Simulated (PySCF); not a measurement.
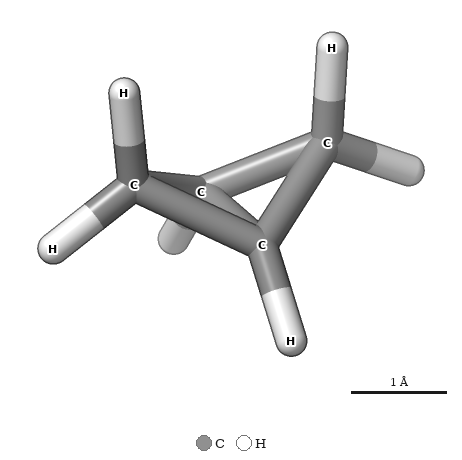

**Figure 1.** The structure as given in the input (stick view, seen at a tilt). Bond lengths as drawn: C–C 1.48 to 1.49 Å and C–H 1.08 to 1.09 Å.

# Single-point calculation of C$_{4}$H$_{6}$

C$_{4}$H$_{6}$, SMILES C1C2CC12, computed with RPA (PBE)/cc-pVDZ, RKS (PySCF 2.14.0).

The geometry comes from this level: PBE0-D4/def2-TZVP.

**The input (run.py)**
```python
from pyscf import gto, dft
from pyscf.gw.rpa import RPA

mol = gto.M(
    atom='''
C     -0.945543     1.750340    -0.956693
C     -0.907220    -1.046096    -0.642110
C      0.442801    -1.160915     1.824606
C      1.440519     0.420936    -0.278451
H     -1.098195     2.469211    -2.872951
H     -1.887950     2.905567     0.467008
H     -1.324301    -2.523389    -1.980244
H     -0.390625    -0.234175     3.466608
H      1.458812    -2.892736     2.249624
H      3.211703     0.311238    -1.277398
''',
    verbose=3,
    unit='bohr',
    max_memory=1860,
    basis='cc-pvdz',
    spin=0,
)

ks = dft.RKS(mol)
ks.xc = 'pbe'
ks.grids.level = 5
ks.conv_tol = 1e-10
ks.kernel()
if not ks.converged:
    ks = ks.newton().run(ks.mo_coeff, ks.mo_occ)

rpa = RPA(ks, frozen=4)
rpa.kernel()
e_exx = ks.to_hf().energy_tot(ks.make_rdm1())
etot = e_exx + rpa.e_corr
print('Final energy', etot)
```

Launched with:
```bash
OMP_NUM_THREADS=1 python run.py
```

**What the program printed**
```
converged SCF energy = -155.741694753353
E(RPA) = -155.744707948877  E_corr = -0.881903979234283  E_hf = -154.862803969643
Final energy -155.7419693814063
```

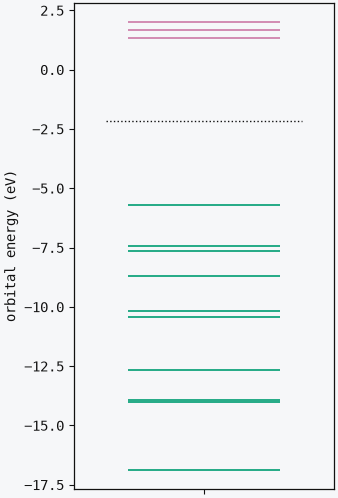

**Figure 2.** Orbital energies near the frontier (SCF reference); the dotted line parts filled from empty levels, and levels within 0.02 eV of each other stand side by side. Highest filled −5.70 eV, lowest empty 1.35 eV, 7.05 eV apart.

**Summary**

| quantity | value |
| --- | --- |
| outcome | converged |
| total energy | −155.741969 hartree |
| SCF energy | −155.741695 hartree |
| correlation energy | −0.881904 hartree |
| basis functions | 86 |
| HOMO of the SCF reference | −5.70 eV |
| LUMO of the SCF reference | 1.35 eV |
| hardware | 1 thread of Arm Neoverse V2, 24 GiB of memory available, shared host |
| wall time | 16 s |
| peak memory | 0.42 GiB |
